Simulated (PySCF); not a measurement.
# C5H15InSi (InEt2(CH2SiH3)): what the fields show

Input file:

```
{"job": {"kind": "uv", "xc": "CAM-B3LYP", "basis": "def2-SVPD", "ip": false, "nstates": 10}, "charge": 0, "multiplicity": 1}
In     0.333293     0.275125    -0.480086
C      2.342906    -0.117598     0.281658
C      2.384739    -0.482343     1.763353
H      2.970775     0.763856     0.075811
H      2.754076    -0.941896    -0.326156
H      3.414458    -0.682096     2.107272
H      1.988989     0.323408     2.403295
H      1.793183    -1.385238     1.983730
C     -0.368304     2.192689    -1.257944
C     -1.808758     2.187191    -1.751469
H      0.328154     2.490349    -2.060806
H     -0.224587     2.936188    -0.454838
H     -2.121633     3.172397    -2.139403
H     -1.964109     1.459897    -2.564883
H     -2.517892     1.919715    -0.951265
C     -1.142224    -1.348605    -0.491168
Si    -1.316484    -2.258219     1.127099
H     -2.110409    -0.920700    -0.799335
H     -0.833506    -2.065815    -1.272213
H     -0.060640    -3.009377     1.448687
H     -1.563999    -1.303294     2.258581
H     -2.442078    -3.250664     1.143073
```

Launched as:

```sh
OMP_NUM_THREADS=1 python probes_run.py task.json out
```

Geometry: PBE0-D3(BJ)/def2-SVP; core potentials replace the inner electrons of In.

All numbers below come from PySCF, CAM-B3LYP/def2-SVPD, SCF density, gas phase, scalar-relativistic core potentials on the heavy atoms.

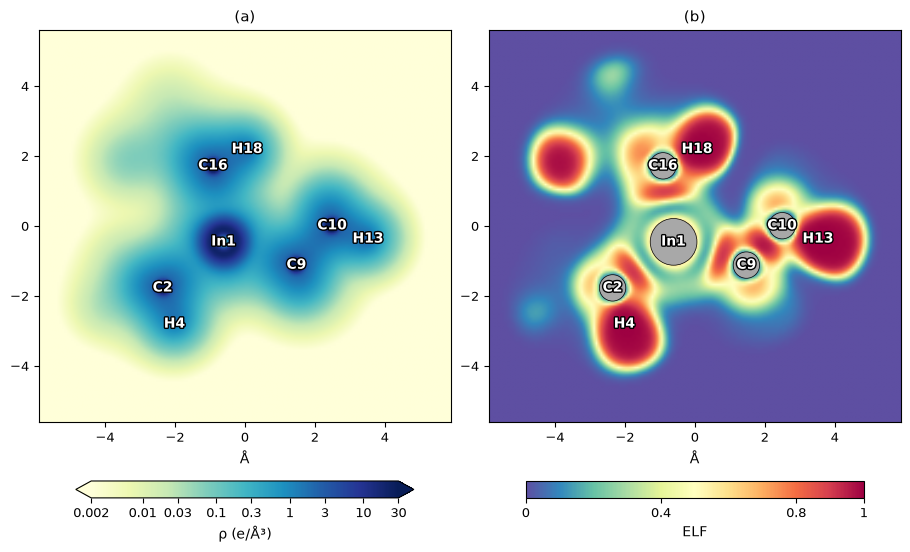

Figure 1. (a) electron density; (b) ELF on the plane of atoms C9, C10 and H13. Grey discs cover the atomic cores in the ELF map.

**What do the fields say about this system?**

- Atoms in the plane: In, C and H.
- C–C (1.52 Å): ρ is about 1.6 e/Å³ halfway; the ELF peaks at about 0.95 between the atoms; localised, covalent bonding.
- C–In (2.18 Å): ρ at the midpoint is about 0.63 e/Å³; the ELF peaks at about 0.90 in the valence shell of C, 0.7 Å from its nucleus, and drops to about 0.20 between the two atoms.
- C–H (1.10 Å): ρ at the midpoint is about 1.9 e/Å³; the ELF climbs to about 1 towards the hydrogen, as it does in any bond to H: a covalent bond by its length.

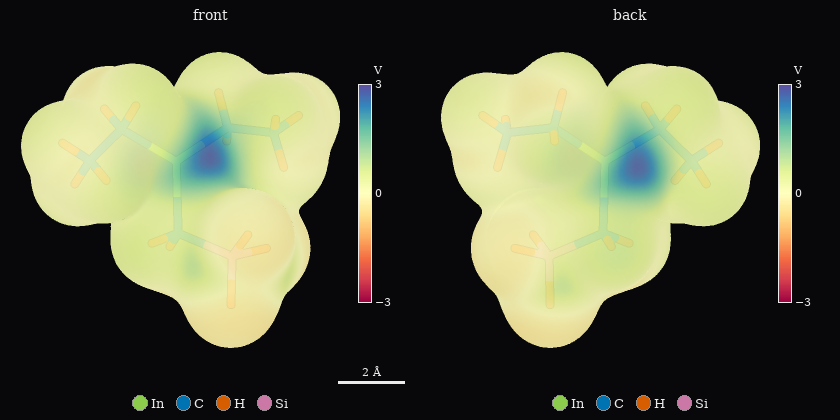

Figure 2. The electrostatic potential painted on the density surface at 0.002 e/bohr³, seen from the front and from behind; red is negative and blue positive.

**Which sites attract a positive test charge, and which a negative one?**

A positive charge is drawn to the negative regions and a negative charge to the positive ones. The most negative region (about −0.3 V) lies over H22, the most positive (about +2.7 V) over In1.

**How polar is the molecule by this calculation?**

Its dipole moment is 1.56 D.

Time and hardware: the TDDFT CAM-B3LYP/def2-SVPD run behind this (22 atoms in its input) took 4.7 min on one thread of AMD EPYC, with a peak memory of 1.7 GiB. The host was shared with other jobs, which can slow a run.
